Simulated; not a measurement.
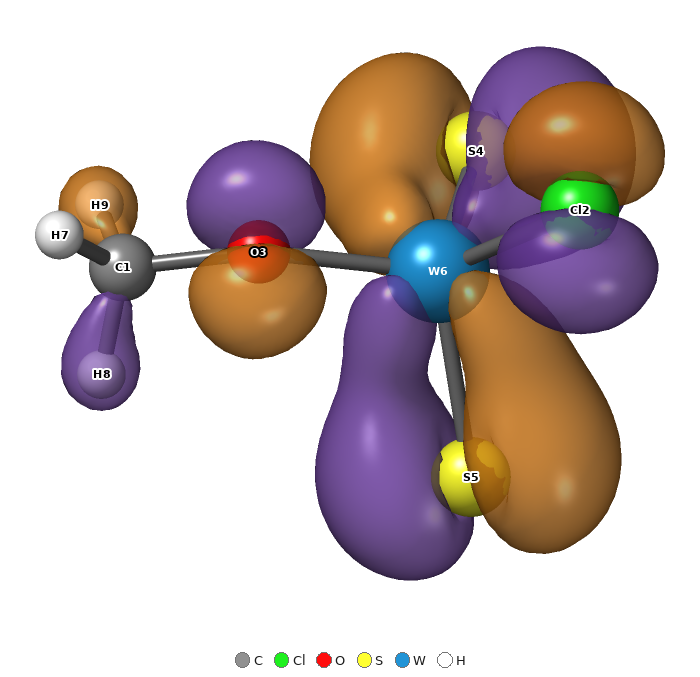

Figure. CH3ClOS2W (SMILES C[O][W](=[S])(=[S])[Cl]). The HOMO−1 at ±0.1 Å⁻³ᐟ² (orange and purple are the two phases), seen from one side.

Geometry: PBE0-D4/def2-SVP; core potentials replace the inner electrons of W.

Level of theory: isolated molecule in a Gaussian basis; Kohn-Sham density functional theory, functional PBE0.

```yaml
atoms:
  - { symbol: C, position_ang: [1.0421, -1.2777, -0.1348] }
  - { symbol: Cl, position_ang: [-0.8057, 2.5029, 2.2165] }
  - { symbol: O, position_ang: [0.4301, -0.1726, 0.4649] }
  - { symbol: S, position_ang: [-2.6179, 0.5625, -0.2314] }
  - { symbol: S, position_ang: [0.0223, 2.4770, -1.2984] }
  - { symbol: W, position_ang: [-0.6870, 1.2743, 0.3055] }
  - { symbol: H, position_ang: [1.6945, -1.7625, 0.6064] }
  - { symbol: H, position_ang: [1.6465, -0.9524, -0.9968] }
  - { symbol: H, position_ang: [0.2766, -1.9949, -0.4720] }
```

Q: Where does this orbital lie, and at what energy?

A: By Hirshfeld shares it lies mainly on S4 (about 30 %), S5 (about 25 %), W6 (about 15 %), O3 (about 15 %) and Cl2 (about 10 %); largely a combination of lone pairs on S4, S5, O3 and Cl2. Its energy is −8.24 eV.

Time and hardware: the run behind this (9 atoms in its input) took 8.4 s (wall time) on 2 threads of Arm Neoverse V2. Command: `dft run input.yaml --threads 2 --pin off --max-ram 6090MiB --events-out events.jsonl --progress --plain --runs-dir runs`. The host was shared with other jobs. The program was a development build.
